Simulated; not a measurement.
# 1T-HfO2 on NbC(111): work function and capacitance

Aim: how a film of 1T-HfO2 changes the work function of NbC(111), and how thick it looks to a field.

Program: an electronic-structure code. Level of theory: plane-wave DFT, PBEsol, built-in PAW. Results are calculated unless marked as measured.

**1. The starting structure**

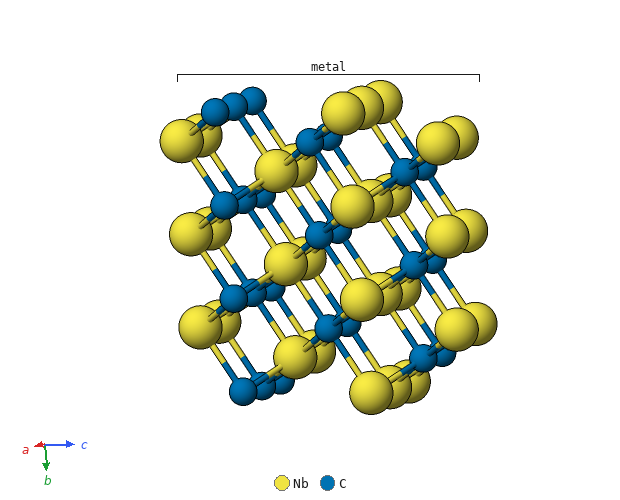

The starting structure, seen from the side, with the c axis across the page (niobium yellow, carbon blue). 2×3×1 cells are drawn. Some periodic images of atoms are drawn too.

The cell holds 7 atoms: 4 Nb and 3 C. Cell: a = 3.240 Å, b = 3.240 Å, c = 25.590 Å, α = 90.0°, β = 90.0°, γ = 120.0°. Vacuum lies along c.

**2. The bare metal**

The metal alone, strained to the film's lattice, gives the work function from which the change is counted. The dipole correction removes the false field that a one-sided slab makes across the periodic vacuum, so each face gets a flat vacuum level of its own.

Contents of input.yaml:

```yaml
crystal:
  lattice:
    - [3.24, 0.0, 0.0]
    - [-1.62, 2.8059223083, 0.0]
    - [0.0, 0.0, 25.5904262049]
  atoms:
    - { symbol: Nb, position: [0.66666667, 0.33333333, 0.3516940253] }
    - { symbol: C, position: [0.0, 0.0, 0.4011293502] }
    - { symbol: Nb, position: [0.33333333, 0.66666667, 0.4505646751] }
    - { symbol: C, position: [0.66666667, 0.33333333, 0.5] }
    - { symbol: Nb, position: [0.0, 0.0, 0.5494353249] }
    - { symbol: C, position: [0.33333333, 0.66666667, 0.5988706498] }
    - { symbol: Nb, position: [0.66666667, 0.33333333, 0.6483059747] }
kpoints:
  mp_grid: { grid: [12, 12, 1] }
hamiltonian:
  xc: pbesol
scf:
  occupations: { method: fermi_dirac, width: 0.1 }
  convergence: { dr2_threshold: 1.0e-09 }
efield:
  axis: 3
  dipole_correction: true
  ramp_position: 0.97
  ramp_width: 0.06
relax:
  f_tol: 0.005
  max_steps: 90
  constraints: [{ sites: [0, 1, 2] }]
output:
  write_potential: true
  write_density: true
  volumetric_format: npy
```

Started as:

```
dft run input.yaml --threads 4 --pin off --max-ram 8192MiB --backend cpu --events-out ev --progress --plain --runs-dir out
```

Numbers of over 12 decimals in the logs are rounded to 6 here.

Log:

```text
Engine: dft, x86_64-unknown-linux-gnu
Pseudopotentials: kind: paw
Pseudopotential: Nb, paw, valence charge 13, recommended cutoff 420 eV (normal), Nb.paw
Pseudopotential: C, paw, valence charge 4, recommended cutoff 420 eV (normal), C.paw
Functional definition: PBEsol
  exchange = pbesol_x
  correlation = pbesol_c
Crystal: 7 atoms, lattice volume = 232.647 Å³
Basis set: ecut = 420 eV, 4633 PW (Γ), exchange–correlation on 48×48×360 points (8 copies of the dense FFT grid, shifted against one another)
Bands: 39, of which v1, the nominal top of the filled ones, is band 32 counted from 1 (31 counted from 0)
Symmetry: 6 space group operations
k-points: 19 of 144 (time reversal used)
Non-local potential: Nb, projectors of the file, l = 0: 3, l = 1: 2, l = 2: 2, l = 3: 1
Non-local potential: C, projectors of the file, l = 0: 2, l = 1: 2, l = 2: 1
PAW form: soft (Blöchl's): semilocal exchange-correlation on the pseudo side does not see the compensation charge
PAW frozen core: Nb, regenerated for the run's functional, and the local potential with it (the file was generated under x = pbe(κ = 0.804, μ = 0.219515), c = pbe(β = 0.066725))
PAW frozen core: C, regenerated for the run's functional, and the local potential with it (the file was generated under x = pbe(κ = 0.804, μ = 0.219515), c = pbe(β = 0.066725))
PAW one-centre angular grid: Nb, 590 points (default); XC on 64 Gauss nodes
PAW one-centre angular grid: C, 110 points (default); XC on 64 Gauss nodes
Initial density: superposition of atomic densities (neutral atoms: chi_scale 0, normalization atom), corrected by the library's trained network
Initial wavefunctions: pseudopotential atomic-orbital guess
Functional: x = pbesol(κ = 0.804, μ = 0.123457), c = pbesol(β = 0.046)
SCF iter   1: F=—  HF=-18722.900230 eV  |F-HF|=—  |Δ(HF+E_count)|=         —  Δρ=5.33e-3  dr2=1.74e-1  ethr=1.77e-3  p=0.000 e·Å  D=2.09e-13 V/Å  ΔV_dip=-0.00 eV  dr2_dipole=3.56e-8  V_vac-E_F(+/−)=4.77/4.77 eV  ⟨swp⟩=7.1  Hψ=3439  notcnv=0
efield: sawtooth ramp at fractional position 0.9700 (set: `efield.ramp_position`, or a place that a band, a saddle search or an elastic batch's reference lends), width 0.0600; the density the first Hamiltonian is built on has a dipole p = 0.000 e·Å; the dipole correction subtracts the counter field D = 2.09e-13 V/Å, which shifts the + side's vacuum level by -0.00 eV against the − side's; the planar-averaged density in the ramp window peaks in size at 2.3e-5 e/Å³
preconditioner: auto → LDOS  [metal: Δε(μ)=0.044 eV  Ē_g=6.145 eV  σ=0.100 eV  W_gap=0.11  n_scr=16 (ndim 8)  ℏωp=13.8 eV  f_vac=0.539  D(μ)=3.61/eV (n_scr^D=12)  β→1.0]
SCF iter   2: F=—  HF=-18722.891734 eV  |F-HF|=—  |Δ(HF+E_count)|=   8.50e-3  Δρ=4.50e-3  dr2=2.28e-1  ethr=2.71e-4  p=0.000 e·Å  D=3.68e-5 V/Å  ΔV_dip=-0.00 eV  dr2_dipole=6.57e-7  V_vac-E_F(+/−)=4.60/4.60 eV  ⟨swp⟩=2.1  Hψ=1343  notcnv=0
SCF iter   3: F=—  HF=-18722.875072 eV  |F-HF|=—  |Δ(HF+E_count)|=   1.67e-2  Δρ=1.32e-3  dr2=1.26e-2  ethr=2.71e-4  p=0.000 e·Å  D=1.70e-5 V/Å  ΔV_dip=-0.00 eV  dr2_dipole=2.17e-11  V_vac-E_F(+/−)=4.62/4.62 eV  ⟨swp⟩=2.0  Hψ=1164  notcnv=0
SCF iter   4: F=—  HF=-18722.873937 eV  |F-HF|=—  |Δ(HF+E_count)|=   1.14e-3  Δρ=6.41e-4  dr2=1.90e-3  ethr=1.97e-5  p=0.000 e·Å  D=5.18e-6 V/Å  ΔV_dip=-0.00 eV  dr2_dipole=2.06e-8  V_vac-E_F(+/−)=4.58/4.58 eV  ⟨swp⟩=3.2  Hψ=1309  notcnv=0
SCF iter   5: F=—  HF=-18722.873610 eV  |F-HF|=—  |Δ(HF+E_count)|=   3.26e-4  Δρ=1.66e-4  dr2=1.71e-4  ethr=2.97e-6  p=0.000 e·Å  D=1.64e-6 V/Å  ΔV_dip=-0.00 eV  dr2_dipole=6.15e-9  V_vac-E_F(+/−)=4.55/4.55 eV  ⟨swp⟩=2.2  Hψ=1108  notcnv=0
SCF iter   6: F=—  HF=-18722.873619 eV  |F-HF|=—  |Δ(HF+E_count)|=   8.59e-6  Δρ=6.37e-5  dr2=1.66e-5  ethr=2.68e-7  p=0.000 e·Å  D=6.39e-8 V/Å  ΔV_dip=-0.00 eV  dr2_dipole=6.19e-11  V_vac-E_F(+/−)=4.54/4.54 eV  ⟨swp⟩=2.4  Hψ=1105  notcnv=0
SCF iter   7: F=—  HF=-18722.873630 eV  |F-HF|=—  |Δ(HF+E_count)|=   1.16e-5  Δρ=3.59e-5  dr2=7.75e-6  ethr=2.60e-8  p=-0.000 e·Å  D=-2.55e-7 V/Å  ΔV_dip=0.00 eV  dr2_dipole=3.88e-10  V_vac-E_F(+/−)=4.53/4.53 eV  ⟨swp⟩=2.5  Hψ=1270  notcnv=0
SCF iter   8: F=—  HF=-18722.873626 eV  |F-HF|=—  |Δ(HF+E_count)|=   4.65e-6  Δρ=1.50e-5  dr2=6.53e-7  ethr=1.21e-8  p=-0.000 e·Å  D=-1.94e-7 V/Å  ΔV_dip=0.00 eV  dr2_dipole=1.43e-10  V_vac-E_F(+/−)=4.53/4.53 eV  ⟨swp⟩=2.1  Hψ=1076  notcnv=0
SCF iter   9: F=—  HF=-18722.873453 eV  |F-HF|=—  |Δ(HF+E_count)|=   1.73e-4  Δρ=5.43e-6  dr2=8.27e-8  ethr=1.02e-9  p=-0.000 e·Å  D=-2.76e-8 V/Å  ΔV_dip=0.00 eV  dr2_dipole=3.32e-12  V_vac-E_F(+/−)=4.53/4.53 eV  ⟨swp⟩=2.9  Hψ=1260  notcnv=0
SCF iter  10: F=—  HF=-18722.873453 eV  |F-HF|=—  |Δ(HF+E_count)|=   1.58e-7  Δρ=1.84e-6  dr2=7.57e-9  ethr=1.29e-10  p=0.000 e·Å  D=1.15e-8 V/Å  ΔV_dip=-0.00 eV  dr2_dipole=6.69e-15  V_vac-E_F(+/−)=4.52/4.52 eV  ⟨swp⟩=2.9  Hψ=1383  notcnv=0
SCF iter  11: F=-18722.873453 eV  HF=-18722.873453 eV  |F-HF|=3.48e-9  |Δ(HF+E_count)|=   3.62e-8  Δρ=3.34e-7  dr2=2.66e-10  ethr=1.56e-12  p=0.000 e·Å  D=4.04e-9 V/Å  ΔV_dip=-0.00 eV  dr2_dipole=6.88e-13  V_vac-E_F(+/−)=4.52/4.52 eV  ⟨swp⟩=7.1  Hψ=5518  notcnv=0
SCF 1 converged in 11 iterations: F = -18722.873453 eV  dr2 = 2.66e-10
  greatest PAW one-centre occupation: 0.998 electrons in one spin orbital (limit 2), on the Nb atom at site 2 (counted from 0), in its partial waves of l = 0
relax step   1: F+E_penalty+E_count = -18722.87345306 eV  Δ(F+E_penalty+E_count) = +0.000e0 eV  max|allowed force component| = 2.351e0 eV/Å  Δτ_max = 0.0000 Å  (11 SCF iters, accepted)
Initial density: handed on by an earlier stage of this run
Initial wavefunctions: those handed on with the density
iter 1 solved again at ethr=2.90e-3 eV; its pass at ethr=3.10e-3 eV (dr2=1.85e0 eV) is discarded
SCF iter   1: F=—  HF=-18723.154852 eV  |F-HF|=—  |Δ(HF+E_count)|=         —  Δρ=1.27e-2  dr2=1.95e0  ethr=2.90e-3  p=0.000 e·Å  D=6.69e-9 V/Å  ΔV_dip=-0.00 eV  dr2_dipole=2.12e-1  V_vac-E_F(+/−)=4.65/4.65 eV  ⟨swp⟩=1.1  Hψ=2924  notcnv=0
efield: sawtooth ramp at fractional position 0.9700 (set: `efield.ramp_position`, or a place that a band, a saddle search or an elastic batch's reference lends), width 0.0600; the density the first Hamiltonian is built on has a dipole p = 0.000 e·Å; the dipole correction subtracts the counter field D = 6.69e-9 V/Å, which shifts the + side's vacuum level by -0.00 eV against the − side's; the planar-averaged density in the ramp window peaks in size at 1.1e-7 e/Å³
[...]
SCF iter  10: F=—  HF=-18723.111725 eV  |F-HF|=—  |Δ(HF+E_count)|=   4.61e-9  Δρ=6.54e-7  dr2=3.84e-9  ethr=2.97e-11  p=0.005 e·Å  D=4.14e-3 V/Å  ΔV_dip=-0.11 eV  dr2_dipole=3.73e-11  V_vac-E_F(+/−)=4.43/4.53 eV  ⟨swp⟩=2.5  Hψ=1211  notcnv=0
SCF iter  11: F=—  HF=-18723.111725 eV  |F-HF|=—  |Δ(HF+E_count)|=  2.07e-10  Δρ=3.47e-7  dr2=1.59e-9  ethr=1.56e-12  p=0.005 e·Å  D=4.14e-3 V/Å  ΔV_dip=-0.11 eV  dr2_dipole=2.88e-10  V_vac-E_F(+/−)=4.43/4.53 eV  ⟨swp⟩=9.1  Hψ=4768  notcnv=0
SCF iter  12: F=-18723.111725 eV  HF=-18723.111725 eV  |F-HF|=1.42e-10  |Δ(HF+E_count)|=  6.98e-10  Δρ=1.72e-7  dr2=1.56e-10  ethr=1.56e-12  p=0.005 e·Å  D=4.14e-3 V/Å  ΔV_dip=-0.11 eV  dr2_dipole=1.30e-11  V_vac-E_F(+/−)=4.43/4.53 eV  ⟨swp⟩=8.4  Hψ=4214  notcnv=0
SCF 3 converged in 12 iterations: F = -18723.111725 eV  dr2 = 1.56e-10
relax step   3: F+E_penalty+E_count = -18723.11172474 eV  Δ(F+E_penalty+E_count) = -9.496e-2 eV  max|allowed force component| = 3.739e-1 eV/Å  Δτ_max = 0.0592 Å  (12 SCF iters, accepted)
[...]
relax step   4: F+E_penalty+E_count = -18723.11898598 eV  Δ(F+E_penalty+E_count) = -7.261e-3 eV  max|allowed force component| = 5.204e-2 eV/Å  Δτ_max = 0.0306 Å  (10 SCF iters, accepted)
[...]
relax step   5: F+E_penalty+E_count = -18723.11911295 eV  Δ(F+E_penalty+E_count) = -1.270e-4 eV  max|allowed force component| = 1.278e-2 eV/Å  Δτ_max = 0.0071 Å  (8 SCF iters, accepted)
SCF iter   1: F=—  HF=-18723.119338 eV  |F-HF|=—  |Δ(HF+E_count)|=         —  Δρ=2.06e-4  dr2=7.12e-4  ethr=9.55e-6  p=0.006 e·Å  D=4.99e-3 V/Å  ΔV_dip=-0.13 eV  dr2_dipole=2.46e-4  V_vac-E_F(+/−)=4.42/4.55 eV  ⟨swp⟩=1.5  Hψ=1075  notcnv=0
efield: sawtooth ramp at fractional position 0.9700 (set: `efield.ramp_position`, or a place that a band, a saddle search or an elastic batch's reference lends), width 0.0600; the density the first Hamiltonian is built on has a dipole p = 0.006 e·Å; the dipole correction subtracts the counter field D = 4.99e-3 V/Å, which shifts the + side's vacuum level by -0.13 eV against the − side's; the planar-averaged density in the ramp window peaks in size at 9.8e-7 e/Å³
preconditioner: auto → LDOS  [metal: Δε(μ)=0.001 eV  Ē_g=6.195 eV  σ=0.100 eV  W_gap=0.00  n_scr=16 (ndim 8)  ℏωp=13.8 eV  f_vac=0.546  D(μ)=3.97/eV (n_scr^D=14)  β→1.0]
SCF iter   2: F=—  HF=-18723.119322 eV  |F-HF|=—  |Δ(HF+E_count)|=   1.59e-5  Δρ=1.13e-4  dr2=7.71e-5  ethr=1.11e-6  p=0.006 e·Å  D=4.94e-3 V/Å  ΔV_dip=-0.13 eV  dr2_dipole=6.70e-8  V_vac-E_F(+/−)=4.42/4.55 eV  ⟨swp⟩=2.1  Hψ=962  notcnv=0
SCF iter   3: F=—  HF=-18723.119308 eV  |F-HF|=—  |Δ(HF+E_count)|=   1.37e-5  Δρ=6.04e-5  dr2=1.50e-5  ethr=1.20e-7  p=0.006 e·Å  D=4.94e-3 V/Å  ΔV_dip=-0.13 eV  dr2_dipole=6.86e-9  V_vac-E_F(+/−)=4.42/4.55 eV  ⟨swp⟩=3.6  Hψ=1589  notcnv=0
SCF iter   4: F=—  HF=-18723.119307 eV  |F-HF|=—  |Δ(HF+E_count)|=   1.78e-6  Δρ=7.11e-6  dr2=3.44e-7  ethr=2.34e-8  p=0.006 e·Å  D=4.94e-3 V/Å  ΔV_dip=-0.13 eV  dr2_dipole=3.73e-8  V_vac-E_F(+/−)=4.42/4.55 eV  ⟨swp⟩=2.1  Hψ=1043  notcnv=0
SCF iter   5: F=—  HF=-18723.119134 eV  |F-HF|=—  |Δ(HF+E_count)|=   1.72e-4  Δρ=2.81e-6  dr2=2.83e-8  ethr=5.37e-10  p=0.006 e·Å  D=4.95e-3 V/Å  ΔV_dip=-0.13 eV  dr2_dipole=1.20e-10  V_vac-E_F(+/−)=4.42/4.55 eV  ⟨swp⟩=2.1  Hψ=1281  notcnv=0
SCF iter   6: F=—  HF=-18723.119134 eV  |F-HF|=—  |Δ(HF+E_count)|=   2.87e-8  Δρ=1.26e-6  dr2=6.08e-9  ethr=4.42e-11  p=0.006 e·Å  D=4.95e-3 V/Å  ΔV_dip=-0.13 eV  dr2_dipole=8.95e-11  V_vac-E_F(+/−)=4.42/4.55 eV  ⟨swp⟩=2.6  Hψ=1413  notcnv=0
SCF iter   7: F=-18723.119134 eV  HF=-18723.119134 eV  |F-HF|=8.80e-10  |Δ(HF+E_count)|=   6.97e-9  Δρ=4.57e-7  dr2=9.06e-10  ethr=1.56e-12  p=0.006 e·Å  D=4.96e-3 V/Å  ΔV_dip=-0.13 eV  dr2_dipole=7.06e-11  V_vac-E_F(+/−)=4.42/4.55 eV  ⟨swp⟩=7.4  Hψ=5304  notcnv=0
SCF 6 converged in 7 iterations: F = -18723.119134 eV  dr2 = 9.06e-10
relax step   6: F+E_penalty+E_count = -18723.11913433 eV  Δ(F+E_penalty+E_count) = -2.139e-5 eV  max|allowed force component| = 1.431e-3 eV/Å  Δτ_max = 0.0026 Å  (7 SCF iters, accepted)
NSCF: frozen V_eff on 19 k-points
the band table was solved once a step of the walk had ended and its energy, with any forces and stress, was formed, with the checks that follow a solve (3250 applications of the Hamiltonian). They found nothing against the state; the energy, forces and stress were not computed again (output.eigenvalues in the input reference)
WARN: The output density's exchange-correlation potential varies sharply where the density is thin. Do not read a vacuum level from v_tot or v_xc, or from such a field of the output density. On a cell that repeats whose density bears no net charge and no dipole along the vacuum's axis use v_es (v_loc + v_h of the components); under efield.dipole_correction with no amplitude use v_es + v_field, which holds any externa [...]
SCF converged after 7 iterations
Free energy (F): -18723.119134 eV
Harris-Foulkes:  -18723.119134 eV  (|F-HF|=8.80e-10)
Internal energy: -18722.986398 eV  (E = F + TS)
E sigma→0 (E₀):  -18723.052766 eV
Entropy (-TS):   -0.132736 eV (-18.962 meV/atom)
Fermi energy:    3.990604 eV
Dipole field:    D = 0.004968 V/Å  (p = 0.006387 e·Å, saw-weighted, corrected)
Work function:   Φ+ = 4.4180 eV   Φ− = 4.5452 eV
Levels:          The Fermi level and band energies are counted from a zero that moves with the ramp; work functions are not
--- Per-component energies (eV) ---
  E_band       = -1087.591537
  E_kinetic    = 1829.653387
  E_local      = -72812.521997  (includes V_loc(G=0)·N_el)
  E_nonlocal   = 559.387935
  E_hartree    = 35404.300580
  E_xc         = -837.408179
  E_vxc        = -1023.250863  (∫ρ·V_xc dr)
  E_paw        = -12352.723845  (= ΣΔE_a)
  E_vpaw       = -449.461629  (= ΣTr[D̂ρ^β])
  E_aug_tail   = 0.000045  (compensation charges beyond the density's cutoff)
  E_efield     = 0.000016  (sawtooth field / dipole correction)
  E_vefield    = 0.005156  (∫n·V_field dr)
  E_ewald      = 29485.507524
  E_core_change = 0.818137  (= ΣΔE_core)
  E_smearing   = -0.132736  (= −TS)
  E_closure    = 0.000000  (closes the sum)
  Σ components = -18723.119134   (vs F -18723.119134, Δ=0.00e0)
--- Forces (eV/Å), atoms counted from 1 ---
  atom   1  Nb     0.00000000     0.00000000     2.15694062
  atom   2  C     -0.00000000    -0.00000000    -1.42226519
  atom   3  Nb    -0.00000000    -0.00000000    -0.73301608
  atom   4  C      0.00000000     0.00000000     0.00017533
  atom   5  Nb     0.00000000     0.00000000    -0.00143092
  atom   6  C      0.00000000     0.00000000    -0.00051671
  atom   7  Nb     0.00000000    -0.00000000     0.00014627
  max |Σ_I F_I| component: 3.33e-5 eV/Å
--- Band table (eV; the first three rows and the last of 19) ---
  k-point 0: bands = [... 28 lower, 3.0136, 3.0136, 3.2142, 3.5024, 3.6106, 4.0813, 4.0813, 4.7466, ... 3 higher]
  k-point 1: bands = [... 28 lower, 2.7779, 3.1986, 3.1997, 3.5291, 3.6964, 4.0853, 4.1085, 4.5361, ... 3 higher]
  k-point 2: bands = [... 28 lower, 2.2150, 3.1420, 3.3070, 3.6724, 3.7776, 4.2042, 4.3510, 4.6390, ... 3 higher]
  k-point 18: bands = [... 28 lower, 3.1082, 3.3387, 3.6365, 3.6446, 4.6978, 5.3957, 5.5113, 5.5327, ... 3 higher]
--- Relaxed structure (6 steps of the walk, 6 accepted, 0 SCFs on fresh bases) ---
  F+E_penalty+E_count = -18723.11913433 eV   max|allowed force component| = 1.431e-3 eV/Å
  atoms:
    - { symbol: Nb, position: [0.666667, 0.333333, 0.3516940253] }
    - { symbol: C, position: [5.2112509285377527e-17, 5.286776313154904e-17, 0.401129] }
    - { symbol: Nb, position: [0.333333, 0.666667, 0.450565] }
    - { symbol: C, position: [0.666667, 0.333333, 0.500396] }
    - { symbol: Nb, position: [5.3745363568113143e-17, 5.286776313154904e-17, 0.550553] }
    - { symbol: C, position: [0.333333, 0.666667, 0.601715] }
    - { symbol: Nb, position: [0.666667, 0.333333, 0.643091] }
```

Elapsed: 77 s, on 4 threads of AMD EPYC (Zen 3), shared host; peak memory 0.64 GiB; 3.3 min of CPU time.

The steps of the relaxation:

```csv
step,energy less that of the first step (eV),largest force component (eV/Å)
1,0.0000,2.3513
2,-0.1433,1.7157
3,-0.2383,0.3739
4,-0.2455,0.0520
5,-0.2457,0.0128
6,-0.2457,0.0014
```

Forces are held to the 6 operations that the run works with; a distortion that breaks them can't arise in this run.

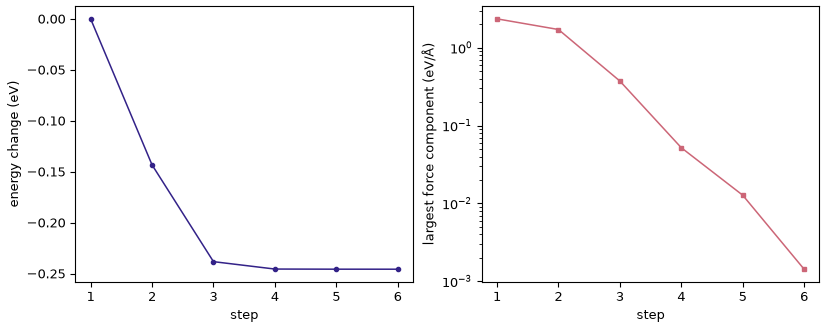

Energy and largest force along the relaxation.

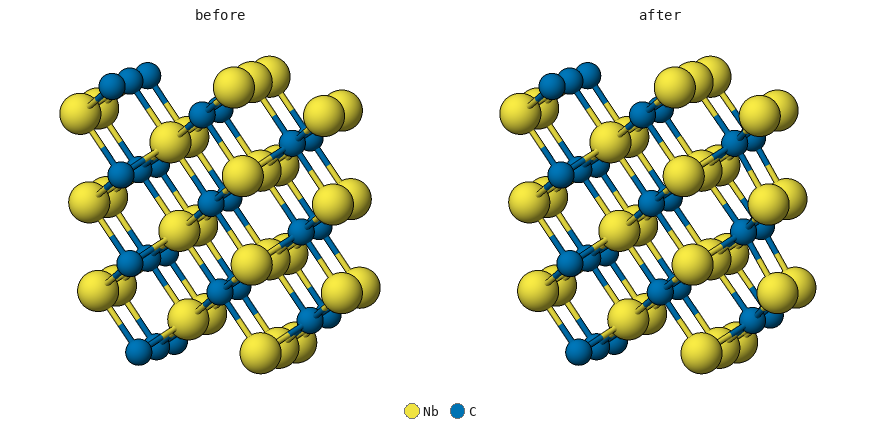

Before and after, at one scale.

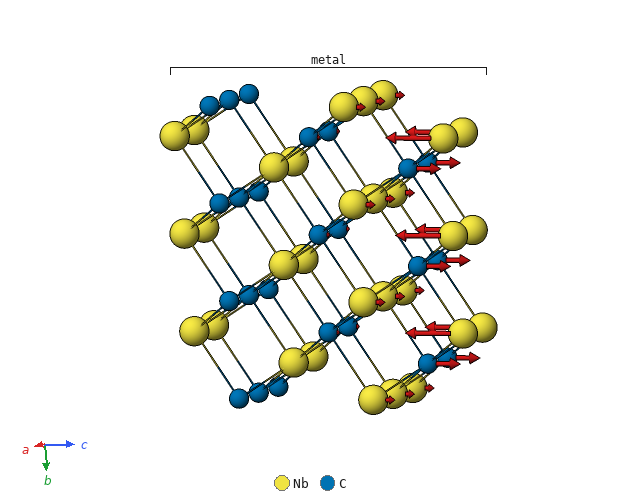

Displacements in the relaxation, exaggerated; the longest in the cell stands for 0.13 Å. 2×3×1 cells are drawn. Some periodic images of atoms are drawn too.

The atoms that moved most (Å):

```csv
atom,dx,dy,dz,length
Nb7,0.000,0.000,-0.133,0.133
C6,0.000,0.000,0.073,0.073
Nb5,0.000,0.000,0.029,0.029
C4,0.000,0.000,0.010,0.010
```

This step gave:

```
energy at zero smearing        : -18723.0528 eV
work function, upper face      : 4.418 eV
work function, lower face      : 4.545 eV
dipole along the normal        : 0.006387 e·Å
step between the vacuum levels : -0.1271 eV
```

Running mean over 2.53 and then 5.419 Å of the planar mean; the ramp of the sawtooth is left out. The electron's electrostatic potential energy less the Fermi level by z:

```csv
z (Å),electron's electrostatic potential energy less the Fermi level (eV)
4,4.47
6,1.96
8,-3.81
10,-9.60
12,-11.8
14,-12.0
16,-8.60
18,-2.54
20,3.03
22,4.40
```

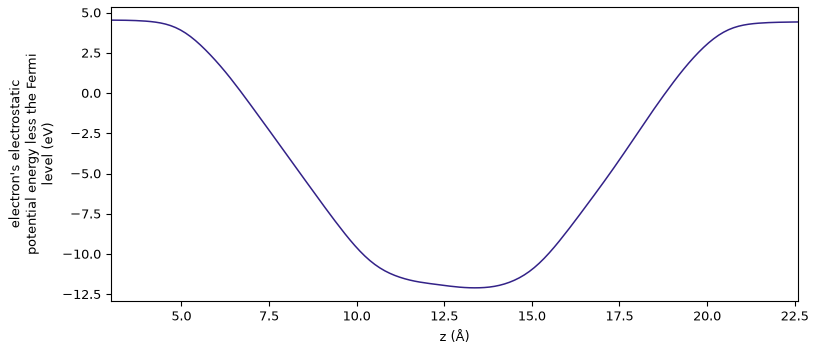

Electron's electrostatic potential energy less the Fermi level against z.

The relaxation took 6 steps and lowered the energy by 0.25 eV; the largest force on the free atoms ends at 0.0014 eV/Å.

The work function of the upper face is 4.42 eV.

[end of part 1 of 7]

[Logs are printed without paths, hosts, clocks, repeated set-up lines and the standing remarks that a program may print on its own settings, such as how far it seeks lower states.]

[Hosts, paths, dates, database ids (printed as entryN), source tags and the programs' standing remarks are cut or masked in the printed files.]

[Maps of the electrostatic potential energy from the program leave out the sawtooth potential of an applied field or a dipole correction, so their vacuum need not be flat; planar profiles and work functions include it.]
